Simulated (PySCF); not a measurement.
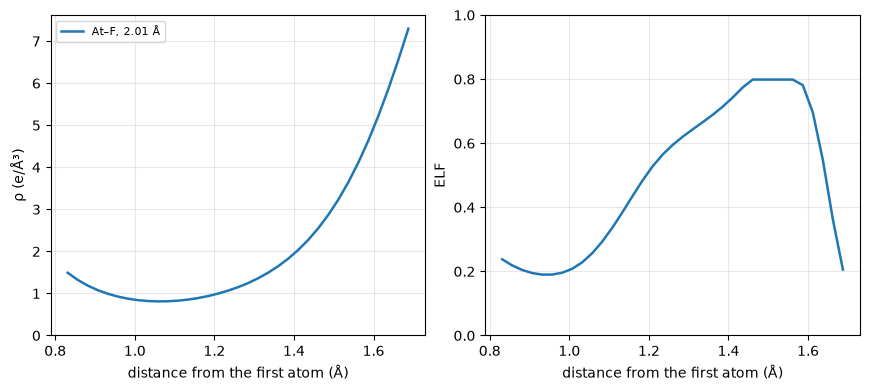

*AtF. Electron density and ELF along straight lines between neighbouring atoms. The curves leave out the atomic cores.*

Core potentials replace the inner electrons of At.

All numbers below come from PySCF 2.14.0, PBE0/cc-pVTZ(-PP), non-relativistic Hamiltonian with scalar-relativistic core potentials where named, at a bond length of 2.015 Å.

> What can be read from the curves?

At–F (2.01 Å): ρ is about 0.84 e/Å³ halfway; the ELF peaks at about 0.80 in the valence shell of F, 0.6 Å from its nucleus, and drops to about 0.20 between the two atoms.
